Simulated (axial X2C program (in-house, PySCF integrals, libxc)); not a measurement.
Relativistic diatomic calculation, with input and output: SnO⁺

SnO⁺. The reference is closed-shell SnO²⁺; the roots are the vertical energy changes on adding an electron to it, which gives states of SnO⁺. The distance is the PBE0 minimum at charge 1. Computed at this level: EOM-EA-CCSD, two-component X2C with atomic mean-field Coulomb and Gaunt terms, Sn dyall-acv3z, O dyall-av3z (cores contracted) (axial X2C program (in-house, PySCF integrals, libxc)).

## The input
```
{"zs": [50, 8], "q": 1, "bas": ["dyall-acv3z", "dyall-av3z"], "r0": 1.87, "eom": "ea", "thr": -2.0, "nmax": 92, "grid": [1, 0.96, 1.045, 0.92, 1.09, 1.15]}
```

The line is the task of a batch: nuclear charges, charge, bases, a first guess of the distance and further settings. This report covers the levels named above. The log is that of the reference distance 1.978 Å.

Hardware: 1 thread of Arm Neoverse V2, 112 GiB of memory available, shared host.

The run was one of a batch that the task file lists, launched with:
```bash
python <driver script> task.json out
```

## The program's output
```
two-component X2C + atomic mean field  HF
basis functions 199  fitting functions 1011  grid points 5078
iter        total energy     max residual
   1      -6245.194113068     2.07e-01
   2      -6245.229417182     7.56e-03
   3      -6245.234126161     4.84e-03
   4      -6245.235605478     3.85e-03
   5      -6245.236356481     3.00e-03
   6      -6245.236813067     2.20e-03
   7      -6245.237092309     1.78e-03
   8      -6245.237634443     1.08e-03
   9      -6245.237961536     4.34e-04
  10      -6245.237994585     1.65e-04
  11      -6245.237998436     3.91e-05
  12      -6245.237998507     7.79e-06
  13      -6245.237998511     1.51e-06
  14      -6245.237998512     3.45e-07
converged
one-electron -8765.99279932  Coulomb 2588.87962960  exact exchange -171.61386321  xc functional 0.00000000  nuclear repulsion 107.01258057  atomic mean-field constant -3.52354615
correlated 18  virtual 292  natural virtual 84  E(MP2) -0.675151462  MP2 remainder -0.166702080
iter   CCSD correlation   residual
   1     -0.495089372   1.61e-01
   2     -0.511726453   1.07e-01
   3     -0.523301311   8.22e-02
   4     -0.528497135   5.79e-02
   5     -0.534001150   3.46e-02
   6     -0.535005337   1.40e-02
   7     -0.535384741   8.63e-03
   8     -0.535567227   5.34e-03
   9     -0.535419057   3.27e-03
  10     -0.535487762   2.28e-03
  11     -0.535484936   1.99e-03
  12     -0.535497692   1.81e-03
  13     -0.535498117   1.70e-03
  14     -0.535479948   1.58e-03
  15     -0.535453186   1.39e-03
  16     -0.535434584   1.20e-03
  17     -0.535409646   1.04e-03
  18     -0.535381321   8.07e-04
  19     -0.535364766   5.21e-04
  20     -0.535364649   3.12e-04
  21     -0.535364454   1.88e-04
  22     -0.535367298   1.20e-04
  23     -0.535368953   7.99e-05
  24     -0.535370011   6.38e-05
  25     -0.535371169   5.07e-05
  26     -0.535371875   4.18e-05
  27     -0.535372135   3.47e-05
  28     -0.535372459   3.11e-05
  29     -0.535372341   2.85e-05
  30     -0.535372497   2.63e-05
  31     -0.535372622   2.35e-05
  32     -0.535372880   1.90e-05
  33     -0.535373278   1.35e-05
  34     -0.535373606   9.99e-06
  35     -0.535373802   7.13e-06
  36     -0.535373960   5.41e-06
  37     -0.535374007   4.01e-06
  38     -0.535374076   2.99e-06
  39     -0.535374116   2.12e-06
  40     -0.535374126   1.44e-06
(T) -0.019052217999354536  T1 0.0537  D1 0.1540  max T2 0.225
EOM-EA-CCSD roots
2*Omega      energy/Eh   energy/eV  one-particle weight
    1      -0.63654052    -17.3211      0.881
    1      -0.49840298    -13.5622      0.554
    1      -0.48206774    -13.1177      0.102
    1      -0.41180528    -11.2058      0.002
    1      -0.39886847    -10.8538      0.519
    3      -0.50773454    -13.8162      0.075
    3      -0.48288785    -13.1400      0.709
    3      -0.40448191    -11.0065      0.000
    3      -0.38989113    -10.6095      0.003
    5      -0.39650631    -10.7895      0.000
    5      -0.36391842     -9.9027      0.000
    7      -0.35244672     -9.5906      0.000
```

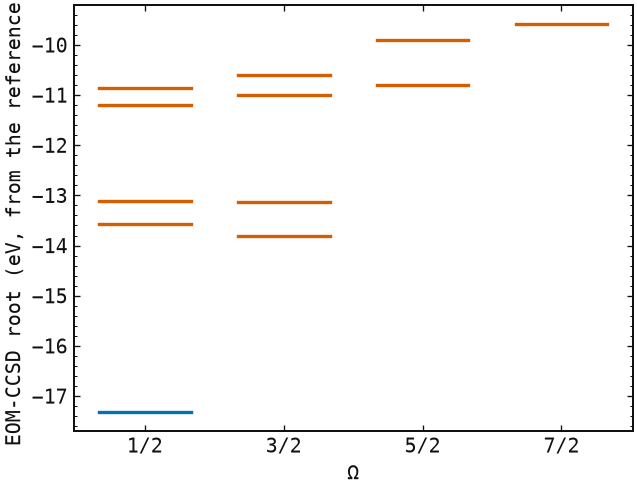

EOM-CCSD roots by Ω at 1.98 Å; roots whose one-particle weight is under 0.8 have the second colour. The lowest has Ω = 1/2 and lies at −17.321 eV, with one-particle weight 0.88. 11 of the 12 roots are less well described at this level.

## Summary

| quantity | value |
| --- | --- |
| outcome | converged |
| HF energy of the reference SnO²⁺ | −6245.23800 hartree |
| MP2 energy of the reference SnO²⁺ | −6245.91315 hartree |
| CCSD energy of the reference SnO²⁺ (with the MP2 share of the virtual spinors left out of the coupled-cluster step) | −6245.94007 hartree |
| CCSD(T) energy of the reference SnO²⁺ | −6245.95913 hartree |
| T1 diagnostic (spinor form; for a closed shell √2 times the usual value) | 0.054 |
| wall time | 66 s |
| peak memory | 1 GiB |
